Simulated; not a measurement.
Run report: CH$_{6}$BNSi, geometry relaxation (part 1 of 2)

CH$_{6}$BNSi, computed with RHF/STO-3G.

It belongs to a series of runs on one base structure; here: end point B relaxed. Figures and captions count atoms from 1; the log counts them from 0 in places.

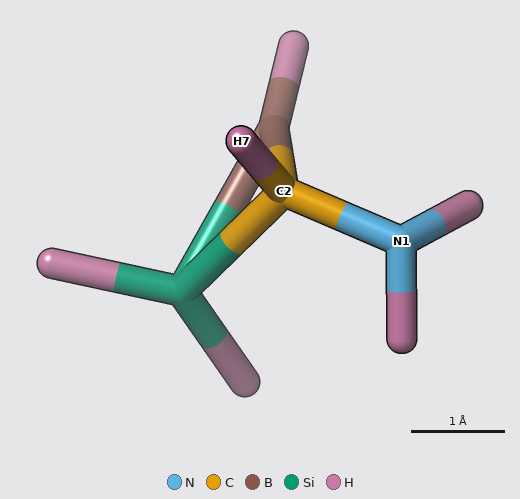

**Figure 1.** The structure as given in the input (stick view, seen at a tilt; atoms are numbered from 1 in the order of the input).

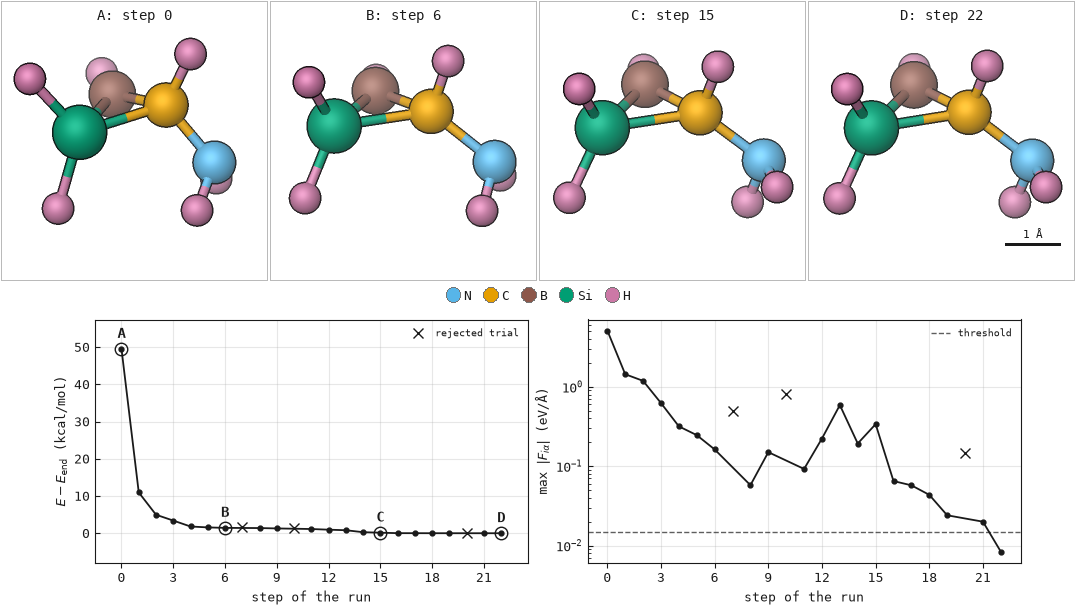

**Figure 2.** Frames of the relaxation (ball-and-stick view, seen at a tilt) above the curves, on which the letters mark them (the first geometry is step 0 here and step 1 in the log).

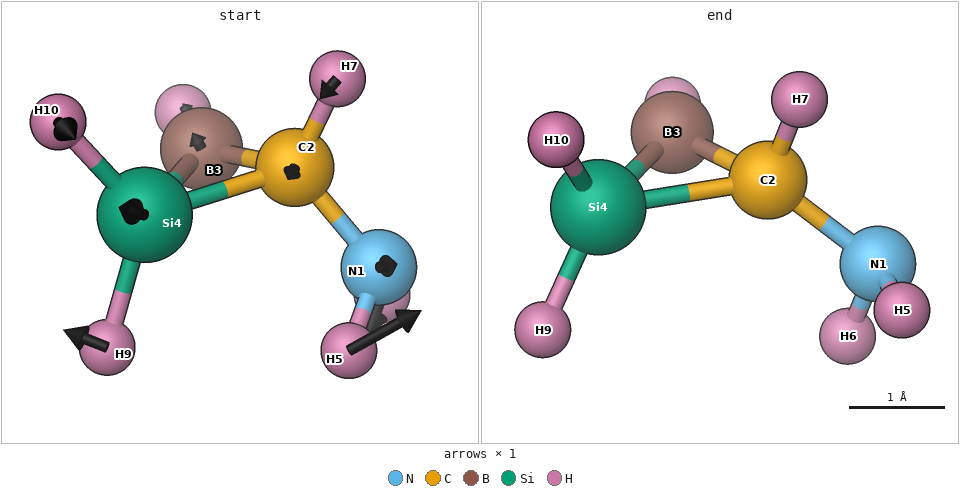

**Figure 3.** Before (left) and after (right) the relaxation, at one scale (ball-and-stick view, seen at a tilt). The black arrows give the displacements, at true length. The atom that moves furthest after the best rigid fit is H5 (0.90 Å). By element the largest moves are H 0.90 Å, Si 0.43 Å, N 0.28 Å, B 0.20 Å, C 0.19 Å. Distances before and after: B3–Si4 2.093 → 1.881 Å, N1–C2 1.390 → 1.484 Å, C2–Si4 1.782 → 1.860 Å, Si4–H9 1.489 → 1.422 Å. Among the angles that change: N1–C2–Si4 114.0° → 134.6°, B3–Si4–H10 105.8° → 124.9°, B3–Si4–H9 100.5° → 118.6°. Over 22 geometry steps the energy falls by 49.5 kcal/mol. Largest force component: 5.1 eV/Å at the start, 0.0084 eV/Å at the end. The line search rejected the trial steps at points 7, 10, 20 (counted from 0) and went back. (Atoms are counted from 1 in the order of the input.)

These pictures come from the run below.

**Input file**
```yaml
crystal:
  periodic: [false, false, false]
  atoms:
    - { symbol: "N", position_ang: [-0.4462, 1.3792, 0.0274] }
    - { symbol: C, position_ang: [0.3116, 0.2567, 0.3406] }
    - { symbol: B, position_ang: [-0.5982, -0.9788, 0.7454] }
    - { symbol: Si, position_ang: [0.5245, -0.8754, -1.0184] }
    - { symbol: H, position_ang: [-0.54562, 1.50016, -1.02021] }
    - { symbol: H, position_ang: [-1.4577, 1.28103, 0.38107] }
    - { symbol: H, position_ang: [1.2466, 0.4533, 0.9614] }
    - { symbol: H, position_ang: [-1.2416, -1.5169, 1.5122] }
    - { symbol: H, position_ang: [-0.5657, -0.8347, -2.0312] }
    - { symbol: H, position_ang: [1.4844, -1.9305, -0.9316] }
basis:
  gaussian: { orbitals: STO-3G }
hamiltonian:
  xc: hf
relax:
  f_tol: 0.015
  max_steps: 40
```

Command:
```bash
dft run input.yaml --threads 1 --pin off --max-ram 2048MiB --backend cpu --events-out ev --progress --plain --runs-dir out
```

**What the program printed**
```
The last accepted step is kept in [file] (removed where the run ends without a failure and the disk answers)
Engine: dft, aarch64-unknown-linux-gnu
Functional definition: HF
  exchange = exact_x
  correlation = 0
428 factors; integrals over basis functions are off by at most 1.4e-5 eV
mean field evaluation 1: about -11003.5868 eV, gradient 1.6e1 eV
mean field evaluation 2: about -11003.7032 eV, gradient 1.6e1 eV
mean field evaluation 4: about -11004.8464 eV, gradient 1.3e0 eV
mean field evaluation 8: about -11004.8564 eV, gradient 1.5e-2 eV
mean field -11004.85638454 eV, -404.4210127721 hartree, gradient 5.8e-5 eV, S^2 0.000000; 0 other end points of the search recorded, 0 dependent functions left out
the calculation of the forces begins
reference -11004.85638454 eV, -404.4210127721 hartree; 19, 19 occupied and 11, 11 virtual orbitals, 428 factors
relax step   1: F+E_penalty+E_count = -11004.85638454 eV  Δ(F+E_penalty+E_count) = +0.000e0 eV  max|allowed force component| = 5.119e0 eV/Å  Δτ_max = 0.0000 Å  (31 SCF iters, accepted)
these checks for a lower state are left out or cut short: starts, cluster_reference, orbital_swaps, neighbouring_geometries, increment
428 factors; integrals over basis functions are off by at most 1.4e-5 eV
mean field evaluation 16: about -11006.5275 eV, gradient 2.5e-4 eV
mean field -11006.52754661 eV, -404.4824268455 hartree, gradient 1.7e-5 eV, S^2 0.000000; 0 other end points of the search recorded, 0 dependent functions left out
[... from here on the field's lines of each further geometry are left out, up to the last ...]
relax step   2: F+E_penalty+E_count = -11006.52754661 eV  Δ(F+E_penalty+E_count) = -1.671e0 eV  max|allowed force component| = 1.442e0 eV/Å  Δτ_max = 0.1949 Å  (32 SCF iters, accepted)
relax step   3: F+E_penalty+E_count = -11006.78730251 eV  Δ(F+E_penalty+E_count) = -2.598e-1 eV  max|allowed force component| = 1.189e0 eV/Å  Δτ_max = 0.1925 Å  (32 SCF iters, accepted)
relax step   4: F+E_penalty+E_count = -11006.85536389 eV  Δ(F+E_penalty+E_count) = -6.806e-2 eV  max|allowed force component| = 6.243e-1 eV/Å  Δτ_max = 0.1998 Å  (32 SCF iters, accepted)
relax step   5: F+E_penalty+E_count = -11006.92434210 eV  Δ(F+E_penalty+E_count) = -6.898e-2 eV  max|allowed force component| = 3.175e-1 eV/Å  Δτ_max = 0.1053 Å  (26 SCF iters, accepted)
relax step   6: F+E_penalty+E_count = -11006.93484088 eV  Δ(F+E_penalty+E_count) = -1.050e-2 eV  max|allowed force component| = 2.462e-1 eV/Å  Δτ_max = 0.0373 Å  (26 SCF iters, accepted)
relax step   7: F+E_penalty+E_count = -11006.94040875 eV  Δ(F+E_penalty+E_count) = -5.568e-3 eV  max|allowed force component| = 1.626e-1 eV/Å  Δτ_max = 0.0649 Å  (26 SCF iters, accepted)
relax step   8: F+E_penalty+E_count = -11006.92605549 eV  Δ(F+E_penalty+E_count) = +1.435e-2 eV  max|allowed force component| = 5.013e-1 eV/Å  Δτ_max = 0.0487 Å  (26 SCF iters, rejected (line search))
relax step   9: F+E_penalty+E_count = -11006.94251288 eV  Δ(F+E_penalty+E_count) = -2.104e-3 eV  max|allowed force component| = 5.766e-2 eV/Å  Δτ_max = 0.0197 Å  (27 SCF iters, accepted)
relax step  10: F+E_penalty+E_count = -11006.94690805 eV  Δ(F+E_penalty+E_count) = -4.395e-3 eV  max|allowed force component| = 1.503e-1 eV/Å  Δτ_max = 0.0846 Å  (32 SCF iters, accepted)
relax step  11: F+E_penalty+E_count = -11006.94632347 eV  Δ(F+E_penalty+E_count) = +5.846e-4 eV  max|allowed force component| = 8.149e-1 eV/Å  Δτ_max = 0.1467 Å  (32 SCF iters, rejected (line search))
relax step  12: F+E_penalty+E_count = -11006.95363652 eV  Δ(F+E_penalty+E_count) = -6.728e-3 eV  max|allowed force component| = 9.230e-2 eV/Å  Δτ_max = 0.0733 Å  (24 SCF iters, accepted)
relax step  13: F+E_penalty+E_count = -11006.96142146 eV  Δ(F+E_penalty+E_count) = -7.785e-3 eV  max|allowed force component| = 2.233e-1 eV/Å  Δτ_max = 0.0733 Å  (24 SCF iters, accepted)
relax step  14: F+E_penalty+E_count = -11006.96777732 eV  Δ(F+E_penalty+E_count) = -6.356e-3 eV  max|allowed force component| = 5.889e-1 eV/Å  Δτ_max = 0.1118 Å  (32 SCF iters, accepted)
relax step  15: F+E_penalty+E_count = -11006.99068947 eV  Δ(F+E_penalty+E_count) = -2.291e-2 eV  max|allowed force component| = 1.931e-1 eV/Å  Δτ_max = 0.1688 Å  (32 SCF iters, accepted)
relax step  16: F+E_penalty+E_count = -11006.99647496 eV  Δ(F+E_penalty+E_count) = -5.785e-3 eV  max|allowed force component| = 3.386e-1 eV/Å  Δτ_max = 0.2000 Å  (32 SCF iters, accepted)
relax step  17: F+E_penalty+E_count = -11007.00186447 eV  Δ(F+E_penalty+E_count) = -5.390e-3 eV  max|allowed force component| = 6.494e-2 eV/Å  Δτ_max = 0.0278 Å  (27 SCF iters, accepted)
relax step  18: F+E_penalty+E_count = -11007.00217339 eV  Δ(F+E_penalty+E_count) = -3.089e-4 eV  max|allowed force component| = 5.742e-2 eV/Å  Δτ_max = 0.0266 Å  (26 SCF iters, accepted)
relax step  19: F+E_penalty+E_count = -11007.00257297 eV  Δ(F+E_penalty+E_count) = -3.996e-4 eV  max|allowed force component| = 4.356e-2 eV/Å  Δτ_max = 0.0102 Å  (28 SCF iters, accepted)
relax step  20: F+E_penalty+E_count = -11007.00272086 eV  Δ(F+E_penalty+E_count) = -1.479e-4 eV  max|allowed force component| = 2.407e-2 eV/Å  Δτ_max = 0.0068 Å  (27 SCF iters, accepted)
relax step  21: F+E_penalty+E_count = -11007.00239172 eV  Δ(F+E_penalty+E_count) = +3.291e-4 eV  max|allowed force component| = 1.448e-1 eV/Å  Δτ_max = 0.0143 Å  (27 SCF iters, rejected (line search))
relax step  22: F+E_penalty+E_count = -11007.00278659 eV  Δ(F+E_penalty+E_count) = -6.572e-5 eV  max|allowed force component| = 1.998e-2 eV/Å  Δτ_max = 0.0071 Å  (28 SCF iters, accepted)
the calculation of the forces begins
reference -11007.00283810 eV, -404.4998934856 hartree; 19, 19 occupied and 11, 11 virtual orbitals, 429 factors
relax step  23: F+E_penalty+E_count = -11007.00283810 eV  Δ(F+E_penalty+E_count) = -5.151e-5 eV  max|allowed force component| = 8.374e-3 eV/Å  Δτ_max = 0.0074 Å  (28 SCF iters, accepted)
429 factors; integrals over basis functions are off by at most 1.7e-5 eV
mean field -11007.00283810 eV, -404.4998934856 hartree, gradient 2.1e-5 eV, S^2 0.000000; 1 other end points of the search recorded, 0 dependent functions left out
the calculation of the forces begins
reference -11007.00283810 eV, -404.4998934856 hartree; 19, 19 occupied and 11, 11 virtual orbitals, 429 factors
Total energy: -11007.00283810 eV, -404.4998934856 hartree
Atom 0 at    -0.593167     1.503619     0.236806 Å, force    -0.001453    -0.000382     0.007462 eV/Å
Atom 1 at     0.138904     0.212674     0.270883 Å, force     0.000963    -0.003034    -0.007316 eV/Å
Atom 2 at    -0.459590    -1.120226     0.814895 Å, force     0.000133     0.003755     0.004125 eV/Å
Atom 3 at     0.310174    -1.223753    -0.897903 Å, force     0.002670     0.008374    -0.003185 eV/Å
Atom 4 at    -0.158149     2.096330    -0.491929 Å, force     0.002985    -0.000707    -0.002483 eV/Å
Atom 5 at    -1.546116     1.326133    -0.122093 Å, force    -0.002306    -0.000780    -0.001218 eV/Å
Atom 6 at     1.121429     0.368842     0.714942 Å, force    -0.001453    -0.000754     0.001037 eV/Å
Atom 7 at    -1.203432    -1.465395     1.628225 Å, force    -0.000908    -0.001339    -0.000516 eV/Å
Atom 8 at    -0.548631    -1.354997    -2.023038 Å, force    -0.000313    -0.002388     0.001946 eV/Å
Atom 9 at     1.650657    -1.609136    -1.164128 Å, force    -0.000318    -0.002744     0.000148 eV/Å
Dipole moment:     0.083338    -0.245542    -0.363217 e Å
```

**Trajectory as extended XYZ (Å, eV, eV/Å), 21 of the 23 frames kept, from step=1 to step=23**
```
10
Properties=species:S:1:pos:R:3:forces:R:3 step=1 energy=-11004.85638
N    -0.4462    1.3792    0.0274   -5.1193   4.9895  -1.7284
C     0.3116    0.2567    0.3406    3.1526  -2.1565   4.5438
B    -0.5982   -0.9788    0.7454    3.8364  -0.2966  -4.2208
Si    0.5245   -0.8754   -1.0184   -3.9193  -4.0046   0.7527
H    -0.5456    1.5002   -1.0202    0.1069   0.0897   1.6002
H    -1.4577    1.2810    0.3811    2.1628   0.4104  -0.7205
H     1.2466    0.4533    0.9614   -1.7009  -0.0279  -0.8992
H    -1.2416   -1.5169    1.5122   -0.4878   0.3454   0.5974
H    -0.5657   -0.8347   -2.0312    1.9254   0.1950   0.6618
H     1.4844   -1.9305   -0.9316    0.0432   0.4557  -0.5869
10
Properties=species:S:1:pos:R:3:forces:R:3 step=2 energy=-11006.52755
N    -0.4848    1.4424    0.0312   -0.5598   1.3686   0.1667
C     0.3148    0.2622    0.3736    0.8579  -0.6421  -0.0419
B    -0.5090   -1.0354    0.7022   -0.0291  -0.5733  -0.2149
Si    0.4128   -1.0178   -0.9462   -0.9430  -1.4415   0.5367
H    -0.5671    1.5393   -0.9923   -0.0072   0.0603   0.1125
H    -1.4516    1.3243    0.3699    0.0191   0.1146   0.0043
H     1.2187    0.4686    0.9590   -0.4832   0.1804  -0.1210
H    -1.2305   -1.4812    1.4968    0.2110   0.4166  -0.0222
H    -0.4969   -0.8282   -2.0515    0.9387   0.0005   0.1469
H     1.5055   -1.9401   -0.9760   -0.0044   0.5158  -0.5670
10
Properties=species:S:1:pos:R:3:forces:R:3 step=3 energy=-11006.78730
N    -0.4885    1.4673    0.0555    0.5305   0.0701   0.1737
C     0.2929    0.2178    0.3289   -0.6914  -0.3957  -0.4146
B    -0.5530   -1.0589    0.7328   -0.1740   0.0142   0.8970
Si    0.3302   -1.1849   -0.8983    1.1890   0.3168  -1.1541
H    -0.5957    1.5934   -0.9604   -0.0639   0.0208  -0.1466
H    -1.4456    1.3739    0.4181   -0.2213  -0.0432   0.0572
H     1.1745    0.4340    0.9210    0.1106  -0.0979   0.0516
H    -1.2606   -1.3867    1.5969    0.1121   0.0725  -0.2972
H    -0.3517   -0.8579   -2.1330    0.2540  -0.3886   0.6312
H     1.6096   -1.8638   -1.0948   -1.0456   0.4310   0.2018
10
Properties=species:S:1:pos:R:3:forces:R:3 step=4 energy=-11006.85536
N    -0.4573    1.5397    0.1039   -0.6016  -0.1465  -0.0108
C     0.2195    0.2278    0.2742    0.4700  -0.0329   0.2714
B    -0.4954   -1.0827    0.7481   -0.6243   0.1562  -0.4144
Si    0.3903   -1.1673   -0.9081   -0.1651  -0.3749  -0.0376
H    -0.6197    1.6892   -0.9074    0.0843   0.0840  -0.0313
H    -1.4151    1.4066    0.4752   -0.0115   0.3891   0.0061
H     1.1195    0.3644    0.8536    0.5564  -0.0128   0.1641
H    -1.3059   -1.3626    1.5218    0.1182  -0.1083   0.0830
H    -0.3535   -1.0565   -2.1109   -0.1665  -0.1700  -0.0068
H     1.6296   -1.8246   -1.0838    0.3402   0.2160  -0.0237
10
Properties=species:S:1:pos:R:3:forces:R:3 step=5 energy=-11006.92434
N    -0.4510    1.5413    0.1088   -0.2192  -0.0824  -0.0270
C     0.2229    0.2185    0.2840   -0.2588   0.3175  -0.0312
B    -0.5341   -1.0847    0.7241    0.1189  -0.0196   0.0508
Si    0.3865   -1.1749   -0.9120   -0.2278  -0.2821   0.0014
H    -0.5961    1.7074   -0.9034    0.0836   0.0099   0.0860
H    -1.4158    1.4674    0.4817    0.1800   0.0538  -0.0042
H     1.1412    0.3398    0.8538    0.1151  -0.0548   0.0212
H    -1.3187   -1.3913    1.5162    0.0053  -0.0007  -0.0762
H    -0.3955   -1.1523   -2.0986    0.0305   0.0556  -0.0191
H     1.6727   -1.7371   -1.0880    0.1723   0.0028  -0.0017
```

Time and hardware: the run behind this (10 atoms in its input) needed 26 s (wall time) on one thread of Arm Neoverse V1. The host was shared, and the program was a development build.
